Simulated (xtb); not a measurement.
## C$_{2}$H$_{7}$BFP: geometry relaxation (part 1 of 3)

- system: C$_{2}$H$_{7}$BFP, SMILES C=C(F)[BH2-][PH3+]
- method: GFN2-xTB (xtb 6.7.1 later snapshot)

The geometry comes from this level: GFN2-xTB.

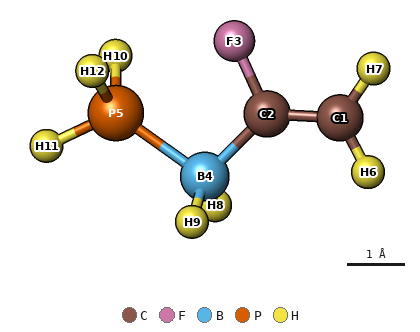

Figure 1. The input geometry (ball-and-stick view, seen at a tilt; atoms are numbered from 1 in the order of the input).

The input (start.xyz):
```
12

C      0.72524000     1.35982000     1.68622000
C      0.42862000     0.60909000     0.64473000
F      1.29188000     0.70781000    -0.46002000
B     -0.75116000    -0.43322000     0.34033000
P     -0.32136000    -0.92340000    -1.47324000
H      0.10000000     1.32587000     2.55864000
H      1.57853000     2.01795000     1.70915000
H     -0.70143000    -1.43018000     0.99087000
H     -1.83897000     0.05086000     0.32642000
H      0.89125000    -1.52407000    -1.73472000
H     -1.13384000    -1.81962000    -2.14973000
H     -0.26876000     0.05909000    -2.43866000
```

Command:
```bash
xtb start.xyz --opt vtight --gfn2 | tee start.out
```

What the program printed:
```
* xtb version 6.7.1
   ID    Z sym.   atoms
    1    6 C      1, 2
    2    9 F      3
    3    5 B      4
    4   15 P      5
    5    1 H      6-12

           -------------------------------------------------
          |                Calculation Setup                |
           -------------------------------------------------

          program call               : xtb start.xyz --opt vtight --gfn2
          coordinate file            : start.xyz
          omp threads                :                     1

           -------------------------------------------------
          |                 G F N 2 - x T B                 |
           -------------------------------------------------

      * Hamiltonian:
        H0-scaling (s, p, d)           1.850000    2.230000    2.230000
        zeta-weighting                 0.500000
      * Dispersion:
        s8                             2.700000
        a1                             0.520000
        a2                             5.000000
        s9                             5.000000
      * Repulsion:
        kExp                           1.500000    1.000000
        rExp                           1.000000
      * Coulomb:
        alpha                          2.000000
        third order                    shell-resolved
        anisotropic                    true
        a3                             3.000000
        a5                             4.000000
        cn-shift                       1.200000
        cn-exp                         4.000000
        max-rad                        5.000000

          ...................................................
          :                      SETUP                      :
          :.................................................:
          :  # basis functions                  33          :
          :  # atomic orbitals                  32          :
          :  # shells                           18          :
          :  # electrons                        30          :
          :  max. iterations                   250          :
          :  Hamiltonian                  GFN2-xTB          :
          :  restarted?                      false          :
          :  GBSA solvation                  false          :
          :  PC potential                    false          :
          :  electronic temp.          300.0000000     K    :
          :  accuracy                    1.0000000          :
          :  -> integral cutoff          0.2500000E+02      :
          :  -> integral neglect         0.1000000E-07      :
          :  -> SCF convergence          0.1000000E-05 Eh   :
          :  -> wf. convergence          0.1000000E-03 e    :
          :  Broyden damping             0.4000000          :
          :  net charge                          0          :
          :  unpaired electrons                  0          :
          ...................................................

 iter      E             dE          RMSdq      gap      omega  full diag
   1    -16.3195292 -0.163195E+02  0.818E+00    5.19       0.0  T
   2    -16.4221515 -0.102622E+00  0.501E+00    5.22       1.0  T
   3    -16.4335160 -0.113645E-01  0.317E+00    5.13       1.0  T
   4    -16.4536877 -0.201717E-01  0.957E-01    4.95       1.0  T
   5    -16.4605069 -0.681919E-02  0.518E-01    4.98       1.0  T
   6    -16.4607921 -0.285125E-03  0.166E-01    5.01       1.0  T
   7    -16.4610176 -0.225536E-03  0.117E-01    5.02       1.0  T
   8    -16.4610280 -0.104286E-04  0.748E-02    5.02       1.0  T
   9    -16.4610692 -0.412118E-04  0.921E-03    5.02       3.1  T
  10    -16.4610700 -0.727118E-06  0.207E-03    5.02      14.0  T
  11    -16.4610700 -0.260844E-07  0.680E-04    5.02      42.4  T
  12    -16.4610700 -0.328484E-08  0.280E-04    5.02     103.3  T

   *** convergence criteria satisfied after 12 iterations ***

         #    Occupation            Energy/Eh            Energy/eV
      -------------------------------------------------------------
         1        2.0000           -0.7935992             -21.5949
       ...           ...                  ...                  ...
         9        2.0000           -0.4899380             -13.3319
        10        2.0000           -0.4756019             -12.9418
        11        2.0000           -0.4515494             -12.2873
        12        2.0000           -0.4238961             -11.5348
        13        2.0000           -0.4182930             -11.3823
        14        2.0000           -0.3983931             -10.8408
        15        2.0000           -0.3805380             -10.3550 (HOMO)
        16                         -0.1960872              -5.3358 (LUMO)
        17                         -0.1854923              -5.0475
        18                         -0.1654496              -4.5021
        19                         -0.1094898              -2.9794
        20                         -0.0428107              -1.1649
       ...                                ...                  ...
        32                          1.2814587              34.8703
      -------------------------------------------------------------
                  HL-Gap            0.1844508 Eh            5.0192 eV
             Fermi-level           -0.2883126 Eh           -7.8454 eV

 SCC (total)                   0 d,  0 h,  0 min,  0.008 sec
 SCC setup                      ...        0 min,  0.000 sec (  1.332%)
 Dispersion                     ...        0 min,  0.000 sec (  0.721%)
 classical contributions        ...        0 min,  0.000 sec (  0.154%)
 integral evaluation            ...        0 min,  0.001 sec ( 12.830%)
 iterations                     ...        0 min,  0.005 sec ( 55.102%)
 molecular gradient             ...        0 min,  0.002 sec ( 28.663%)
 printout                       ...        0 min,  0.000 sec (  1.018%)

         :::::::::::::::::::::::::::::::::::::::::::::::::::::
         ::                     SUMMARY                     ::
         :::::::::::::::::::::::::::::::::::::::::::::::::::::
         :: total energy             -16.297348429972 Eh    ::
         :: gradient norm              0.000249561824 Eh/a0 ::
         :: HOMO-LUMO gap              5.019163046455 eV    ::
         ::.................................................::
         :: SCC energy               -16.461065098198 Eh    ::
         :: -> isotropic ES            0.043610004465 Eh    ::
         :: -> anisotropic ES          0.005070102845 Eh    ::
         :: -> anisotropic XC          0.004239920507 Eh    ::
         :: -> dispersion             -0.007123731230 Eh    ::
         :: repulsion energy           0.163716668226 Eh    ::
         :: add. restraining           0.000000000000 Eh    ::
         :: total charge              -0.000000000000 e     ::
         :::::::::::::::::::::::::::::::::::::::::::::::::::::

      -----------------------------------------------------------
     |                   =====================                   |
     |                        A N C O P T                        |
     |                   =====================                   |
     |               Approximate Normal Coordinate               |
     |                Rational Function Optimizer                |
      -----------------------------------------------------------

          ...................................................
          :                      SETUP                      :
          :.................................................:
          :   optimization level         verytight          :
          :   max. optcycles                   240          :
          :   ANC micro-cycles                  20          :
          :   degrees of freedom                30          :
          :.................................................:
          :   RF solver                   davidson          :
          :   write xtbopt.log                true          :
          :   linear?                        false          :
          :   energy convergence         0.1000000E-06 Eh   :
          :   grad. convergence          0.2000000E-03 Eh/α :
          :   maximum RF displ.          1.0000000          :
          :   Hlow (freq-cutoff)         0.1000000E-01      :
          :   Hmax (freq-cutoff)         5.0000000          :
          :   S6 in model hess.         20.0000000          :
          ...................................................

generating ANC from exact Hessian ...
Using Lindh-Hessian (1995)
 Shifting diagonal of input Hessian by    7.9881422480085514E-003
 Lowest  eigenvalues of input Hessian
    0.000000    0.000000    0.000000    0.000000    0.000000    0.000000
    0.010000    0.010992    0.015528    0.018680    0.022815    0.025551
    0.029210    0.033718    0.036326    0.038501    0.050683    0.054056
 Highest eigenvalues
    0.800763    0.808687    0.887294    1.163969    1.501312    1.928575

........................................................................
.............................. CYCLE    1 ..............................
........................................................................

 iter      E             dE          RMSdq      gap      omega  full diag
   1    -16.4610700 -0.164611E+02  0.600E-05    5.02       0.0  T
   2    -16.4610700 -0.175575E-10  0.524E-05    5.02     550.4  T
   3    -16.4610700 -0.100115E-10  0.166E-05    5.02    1736.9  T
     SCC iter.                  ...        0 min,  0.001 sec
     gradient                   ...        0 min,  0.002 sec
 * total energy  :   -16.2973484 Eh     change       -0.6893615E-09 Eh
   gradient norm :     0.0002496 Eh/α   predicted     0.0000000E+00 (-100.00%)
   displ. norm   :     0.0147190 α      lambda       -0.1198090E-05
   maximum displ.:     0.0137759 α      in ANC's #1, #4, #5, ...

........................................................................
.............................. CYCLE    2 ..............................
........................................................................

 iter      E             dE          RMSdq      gap      omega  full diag
   1    -16.4611404 -0.164611E+02  0.146E-02    5.02       0.0  T
   2    -16.4611404 -0.599376E-08  0.840E-03    5.02       3.4  T
   3    -16.4611404  0.818022E-08  0.120E-03    5.02      24.0  T
   4    -16.4611404 -0.958246E-08  0.349E-04    5.02      82.7  T
   5    -16.4611404 -0.563510E-09  0.131E-04    5.02     220.5  T
     SCC iter.                  ...        0 min,  0.002 sec
     gradient                   ...        0 min,  0.002 sec
 * total energy  :   -16.2973498 Eh     change       -0.1321442E-05 Eh
   gradient norm :     0.0001419 Eh/α   predicted    -0.5985308E-06 ( -54.71%)
   displ. norm   :     0.0137964 α      lambda       -0.8403854E-06
   maximum displ.:     0.0125732 α      in ANC's #1, #5, #10, ...

........................................................................
.............................. CYCLE    3 ..............................
........................................................................

 iter      E             dE          RMSdq      gap      omega  full diag
   1    -16.4611641 -0.164612E+02  0.137E-02    5.02       0.0  T
   2    -16.4611641 -0.460246E-08  0.813E-03    5.02       3.5  T
   3    -16.4611641  0.740867E-08  0.122E-03    5.02      23.8  T
   4    -16.4611641 -0.857205E-08  0.333E-04    5.02      86.7  T
   5    -16.4611641 -0.380599E-09  0.160E-04    5.02     181.0  T
     SCC iter.                  ...        0 min,  0.002 sec
     gradient                   ...        0 min,  0.002 sec
 * total energy  :   -16.2973507 Eh     change       -0.9554622E-06 Eh
   gradient norm :     0.0001358 Eh/α   predicted    -0.4199146E-06 ( -56.05%)
   displ. norm   :     0.0149440 α      lambda       -0.7131312E-06
   maximum displ.:     0.0130820 α      in ANC's #1, #2, #5, ...

........................................................................
.............................. CYCLE    4 ..............................
........................................................................

 iter      E             dE          RMSdq      gap      omega  full diag
   1    -16.4611455 -0.164611E+02  0.124E-02    5.02       0.0  T
   2    -16.4611455 -0.294465E-08  0.723E-03    5.02       4.0  T
   3    -16.4611455  0.216259E-08  0.716E-04    5.02      40.3  T
   4    -16.4611455 -0.256680E-08  0.405E-04    5.02      71.3  T
     SCC iter.                  ...        0 min,  0.002 sec
     gradient                   ...        0 min,  0.002 sec
 * total energy  :   -16.2973517 Eh     change       -0.9595286E-06 Eh
   gradient norm :     0.0001217 Eh/α   predicted    -0.3580476E-06 ( -62.69%)
   displ. norm   :     0.0210870 α      lambda       -0.9078007E-06
   maximum displ.:     0.0170141 α      in ANC's #1, #2, #4, ...

........................................................................
.............................. CYCLE    5 ..............................
........................................................................
```

Cost: the xtb run behind this (12 atoms in its input) took 0.099 s of wall time on one thread of Arm Neoverse N1. The host was shared, so the time is rough.
